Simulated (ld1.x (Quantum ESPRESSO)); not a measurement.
# An ultrasoft potential for Cr, from input to tests

Do these settings give a usable potential? It is generated, then checked for transferability, scattering, ghosts and hardness.

The numbers are computed with ld1.x (Quantum ESPRESSO) 7.5 (LDA (PZ), scalar-relativistic, spin-unpolarised reference atom).

## 1. Starting point

Typed settings, in words:

```json
{"element": "chromium (Cr, Z = 24)", "type": "ultrasoft", "frozen core": "[Ne]", "valence charge": "14", "reference configuration": "3s2 3p6 3d4 4s0 4p0 (charge +2)", "partial waves": "3s (bound): rcut 1.25, rcutus 1.70 bohr; 4s (bound, empty): rcut 1.25, rcutus 1.70 bohr; 3p (bound): rcut 1.40, rcutus 1.75 bohr; 4p (bound, empty): rcut 1.40, rcutus 1.75 bohr; 3d (bound): rcut 0.80, rcutus 1.00 bohr; 3d channel at -0.25 Ry: rcut 0.80, rcutus 1.00 bohr", "local potential": "all-electron potential smoothed inside 0.85 bohr (lloc = -1)", "core correction": "Bessel-smoothed model core inside 0.85 bohr", "augmentation charge": "PSQ, inside the norm-conserving radii"}
```

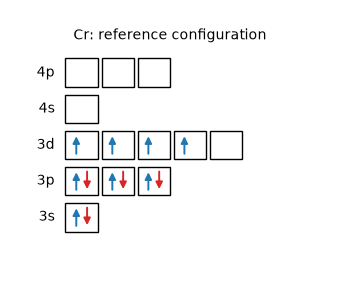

The outer shells as boxes. The arrows follow Hund's rule for the drawing; the calculation itself is spin-unpolarised.

## 2. Generating the potential

Input file Cr.in:

```
 &input
   title='Cr', zed=24., rel=1, dft='PZ', iswitch=3,
   config='[Ar] 3d4 4s0 4p0',
   nld=3, rlderiv=1.90, eminld=-9.0, emaxld=5.0, deld=0.04
 /
 &inputp
   pseudotype=3, tm=.true., lloc=-1, rcloc=0.85,
   nlcc=.true., new_core_ps=.true., rcore=0.85,
   which_augfun='PSQ', rmatch_augfun_nc=.true.,
   file_pseudopw='Cr.UPF', file_wfcaegen='ae.wfc', file_wfcncgen='nc.wfc', file_beta='beta', file_chi='chi', file_wfcusgen='us.wfc'
 /
6
3S  1  0   2.00   0.00  1.25  1.70  0.0
4S  2  0   0.00   0.00  1.25  1.70  0.0
3P  2  1   6.00   0.00  1.40  1.75  0.0
4P  3  1   0.00   0.00  1.40  1.75  0.0
3D  3  2   4.00   0.00  0.80  1.00  0.0
3D  3  2   0.00  -0.25  0.80  1.00  0.0
 &test
   configts(1)='3s2 3p6 3d4 4s0 4p0'
 /
```

Started as:

```sh
$ ld1.x < Cr.in > Cr.out
```

Output in Cr.out (without the banner and most projector matrices):

```text
     Program LD1 v.7.5
     --------------------------- All-electron run ----------------------------

     Cr
     scalar relativistic calculation

     atomic number is 24.00
     dft =PZ   lsd =0 sic =0 latt =0  beta=0.20 tr2=1.0E-14
     Exchange-correlation= PZ
                           (   1   1   0   0   0   0   0)
     mesh =1183 r(mesh) =  99.18097 a.u. xmin = -7.00 dx = 0.01250
     1 Ry =  13.60569312 eV, c = 137.03599908

     n l     nl                  e(Ry)          e(Ha)          e(eV)
     1 0     1S 1( 2.00)      -432.7707      -216.3853     -5888.1450
     2 0     2S 1( 2.00)       -50.4966       -25.2483      -687.0418
     2 1     2P 1( 6.00)       -42.7655       -21.3827      -581.8536
     3 0     3S 1( 2.00)        -6.9666        -3.4833       -94.7848
     3 1     3P 1( 6.00)        -4.8831        -2.4416       -66.4386
     3 2     3D 1( 4.00)        -1.7009        -0.8504       -23.1417
     4 0     4S 1( 0.00)        -1.3792        -0.6896       -18.7648
     4 1     4P 1( 0.00)        -0.9887        -0.4943       -13.4514

     final scf error:  4.3E-15 reached in  34 iterations

     Etot =   -2095.229013 Ry,   -1047.614506 Ha,  -28507.042973 eV

     Ekin =    2115.467050 Ry,    1057.733525 Ha,   28782.395488 eV
     Encl =   -4970.575540 Ry,   -2485.287770 Ha,  -67628.125438 eV
     Eh   =     851.828050 Ry,     425.914025 Ha,   11589.711037 eV
     Exc  =     -91.948572 Ry,     -45.974286 Ha,   -1251.024060 eV

     normalization and overlap integrals

     s(1S/1S) =  1.000000  <r> =   0.0637  <r2> =    0.0055  r(max) =   0.0417
     s(2S/2S) =  1.000000  <r> =   0.2939  <r2> =    0.1021  r(max) =   0.2428
     s(2P/2P) =  1.000000  <r> =   0.2602  <r2> =    0.0834  r(max) =   0.1988
     s(3S/3S) =  1.000000  <r> =   0.8993  <r2> =    0.9341  r(max) =   0.7764
     s(3P/3P) =  1.000000  <r> =   0.9572  <r2> =    1.0805  r(max) =   0.7961
     s(3D/3D) =  1.000000  <r> =   1.2254  <r2> =    1.9320  r(max) =   0.8162
     s(4S/4S) =  1.000000  <r> =   2.6575  <r2> =    7.9930  r(max) =   2.3325
     s(4P/4P) =  1.000000  <r> =   3.1414  <r2> =   11.2242  r(max) =   2.7441

     ------------------------ End of All-electron run ------------------------

     --------------------- Generating US pseudopotential ---------------------

      Generating local potential from pseudized AE potential:
      Matching radius rcloc =   0.8500

      Local pseudo, rcloc= 0.858 Estimated cut-off energy=    32.62 Ry

      Computing core charge for nlcc:

       r > 0.86 : true rho core
      Core charge pseudized with two Bessel functions
      Integrated core pseudo-charge :   0.57
      Wfc-us  3S rcutus= 1.685  Estimated cut-off energy=    19.62 Ry
      Wfc-us  4S rcutus= 1.685  Estimated cut-off energy=    40.80 Ry
      Wfc-us  3P rcutus= 1.772  Estimated cut-off energy=    27.35 Ry
      Wfc-us  4P rcutus= 1.772  Estimated cut-off energy=    52.26 Ry
      Wfc-us  3D rcutus= 0.997  Estimated cut-off energy=   112.91 Ry
      Wfc-us  3D rcutus= 0.997  Estimated cut-off energy=   117.55 Ry

     Q pseudized with Bessel functions
     Expected ecutrho=     719.4819 due to l1=  2   l2=  2

     ------------------- End of pseudopotential generation -------------------

     [... the all-electron block is printed once more ...]


     Computing logarithmic derivative in   1.89784
     Computing logarithmic derivative in   1.89784
     Computing the partial wave expansion
     R is outside the sphere for l=    0 j= 0.00
     R is outside the sphere for l=    0 j= 0.00
     R is outside the sphere for l=    1 j= 0.00
     R is outside the sphere for l=    1 j= 0.00
     R is outside the sphere for l=    2 j= 0.00
     R is outside the sphere for l=    2 j= 0.00

     ---------------------- Testing the pseudopotential ----------------------

     Cr
     scalar relativistic calculation

     atomic number is 24.00   valence charge is 14.00
     dft =PZ   lsd =0 sic =0 latt =0  beta=0.20 tr2=1.0E-14
     mesh =1183 r(mesh) =  99.18097 xmin = -7.00 dx = 0.01250

     n l     nl             e AE (Ry)        e PS (Ry)    De AE-PS (Ry)
     1 0     3S   1( 2.00)       -6.96656       -6.96655       -0.00000
     2 1     3P   1( 6.00)       -4.88315       -4.88315       -0.00000
     3 2     3D   1( 4.00)       -1.70088       -1.70087       -0.00001
     2 0     4S   1( 0.00)       -1.37919       -1.37919       -0.00000
     3 1     4P   1( 0.00)       -0.98866       -0.98866       -0.00000

     eps = 6.2E-15  iter =  8

     Etot =   -2095.229013 Ry,   -1047.614506 Ha,  -28507.042973 eV
     Etotps =  -174.521647 Ry,     -87.260823 Ha,   -2374.487968 eV

     Ekin =      53.409091 Ry,      26.704545 Ha,     726.667698 eV
     Encl =    -398.984085 Ry,    -199.492043 Ha,   -5428.455027 eV
     Ehrt =     129.061025 Ry,      64.530513 Ha,    1755.964701 eV
     Ecxc =     -20.065608 Ry,     -10.032804 Ha,    -273.006502 eV
     (Ecc =      -0.736272 Ry,      -0.368136 Ha,     -10.017492 eV)
     Epseu=      62.057931 Ry,      31.028965 Ha,     844.341161 eV

     ---------------------- End of pseudopotential test ----------------------
```

Wall time 0.72 s (1 thread, shared host). This counts the later configuration tests of the new file too.

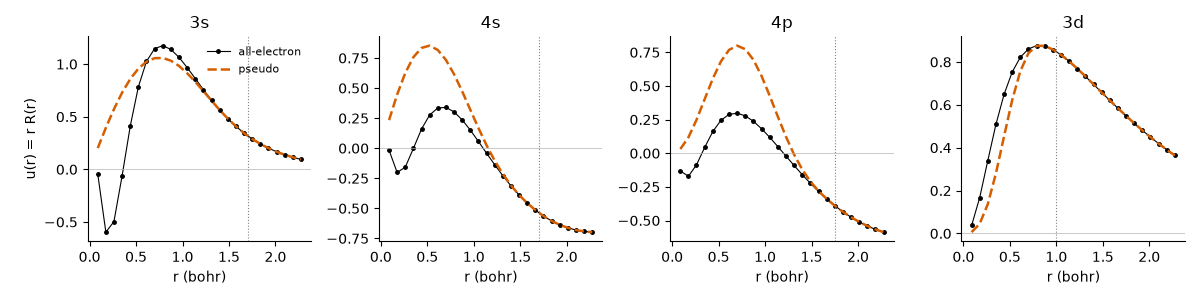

Bound waves of the atom and their pseudo partners (3s, 4s, 4p, 3d), with the matching radii dotted. The curves join 26 sampled radii, too few to resolve the innermost nodes.

## 3. Configuration tests

Input file Cr.test.in:

```
 &input
   title='Cr', zed=24., rel=1, dft='PZ', iswitch=2,
   config='[Ar] 3d4 4s0 4p0'
 /
 &test
   file_pseudo='Cr.UPF', nconf=10,
   configts(1)='3s2 3p6 3d4 4s0 4p0',
   configts(2)='3s2 3p6 3d5 4s1 4p0',
   configts(3)='3s2 3p6 3d5 4s0 4p0',
   configts(4)='3s2 3p6 3d3 4s0 4p0',
   configts(5)='3s2 3p6 3d5 4s0 4p1',
   configts(6)='3s2 3p6 3d4 4s2 4p0',
   configts(7)='3s2 3p6 3d4 4s1 4p0',
   configts(8)='3s2 3p6 3d5.5 4s0.5 4p0',
   configts(9)='3s2 3p6 3d4 4s0 4p0', lsdts(9)=1,
   configts(10)='3s2 3p6 3d5 4s1 4p0', lsdts(10)=1
 /
```

Started as:

```sh
$ ld1.x < Cr.test.in > Cr.test.out
```

Cr.test.out, the pseudopotential blocks:

```text
     ---------------------- Testing the pseudopotential ----------------------

     Cr
     scalar relativistic calculation

     atomic number is 24.00   valence charge is 14.00
     dft =PZ   lsd =0 sic =0 latt =0  beta=0.20 tr2=1.0E-14
     mesh =1183 r(mesh) =  99.18097 xmin = -7.00 dx = 0.01250

     n l     nl             e AE (Ry)        e PS (Ry)    De AE-PS (Ry)
     1 0     3S   1( 2.00)       -6.96656       -6.96655       -0.00000
     2 1     3P   1( 6.00)       -4.88315       -4.88315       -0.00000
     3 2     3D   1( 4.00)       -1.70088       -1.70087       -0.00001
     2 0     4S   1( 0.00)       -1.37919       -1.37919       -0.00000
     3 1     4P   1( 0.00)       -0.98866       -0.98866       -0.00000

     eps = 6.2E-15  iter =  8

     Etot =   -2095.229013 Ry,   -1047.614506 Ha,  -28507.042973 eV
     Etotps =  -174.521647 Ry,     -87.260823 Ha,   -2374.487968 eV

     Ekin =      53.409091 Ry,      26.704545 Ha,     726.667698 eV
     Encl =    -398.984085 Ry,    -199.492043 Ha,   -5428.455027 eV
     Ehrt =     129.061025 Ry,      64.530513 Ha,    1755.964701 eV
     Ecxc =     -20.065608 Ry,     -10.032804 Ha,    -273.006502 eV
     (Ecc =      -0.736272 Ry,      -0.368136 Ha,     -10.017492 eV)
     Epseu=      62.057931 Ry,      31.028965 Ha,     844.341161 eV

     ---------------------- End of pseudopotential test ----------------------
```

9 tests gave no usable energy difference (3s2 3p6 3d5 4s1 4p0; 3s2 3p6 3d5 4s0 4p0; 3s2 3p6 3d3 4s0 4p0; 3s2 3p6 3d5 4s0 4p1; others); the test run stopped with "negative rho".

## 4. Logarithmic derivatives

Taken from the files of the generation run. The phase is arctan(r·u′/u) with u = r·R, unwrapped, with energies in Ry. A pole is an energy at which the radial function vanishes at the test radius. The pseudo phase is shifted by a multiple of π to meet the all-electron one at the reference energy. Levels narrower than the energy grid can be missing from the poles. Left out: s, p, where the overlap operator is not positive , so their phases aren't trusted. The last column is the largest difference on the grid between −1 and +1 Ry.

| channel | radius (bohr) | reference (Ry) | poles AE | poles PS | window around the reference with phases within 0.05 rad (Ry) | largest difference near zero (rad) |
| --- | --- | --- | --- | --- | --- | --- |
| d | 1.90 | -1.70 | -1.02 | -1.02 | the whole range | 0.000 |

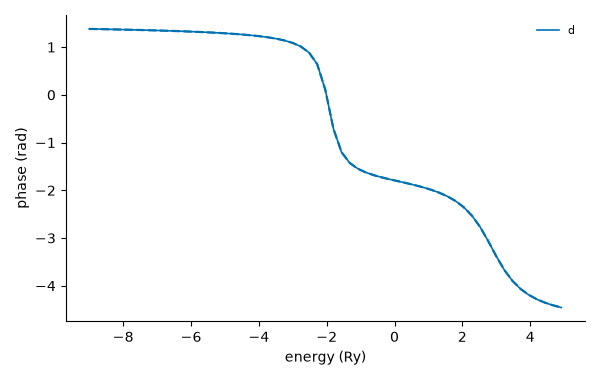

Phases by channel: all-electron solid, pseudo dashed.

## 5. Plane-wave convergence, by spherical Bessel functions

A separate test, outside the generator: the pseudo-atom's Hamiltonian at the reference potential is diagonalised in spherical Bessel functions j_l(qr) that vanish at 20 bohr, with q² up to the cutoff.

No cutoffs are read. The overlap operator is not positive in s, p (lowest eigenvalue -1.100), so the test is not defined there. The ghost test is not conclusive.

## 6. Results

```
                                                quantity                        value
                                                 cutoffs               not determined
                                            bound ghosts               not determined
                                     configuration tests  no usable energy difference
largest phase difference near zero energy, channels read                    0.000 rad
         lowest eigenvalue of the overlap (Bessel basis)                   -1.100 (p)
               density cutoff estimated by the generator                       719 Ry
```

The overlap operator is not positive definite in s, p, so a plane-wave run would break down once the basis is large enough. The test run broke off, so later configurations gave nothing; no test gave an energy difference. No cutoffs are read. Ghosts could not be judged. Near zero energy the phases of the channels with partial waves that could be evaluated agree within 0.001 rad. All of this concerns the isolated atom, not yet a solid.
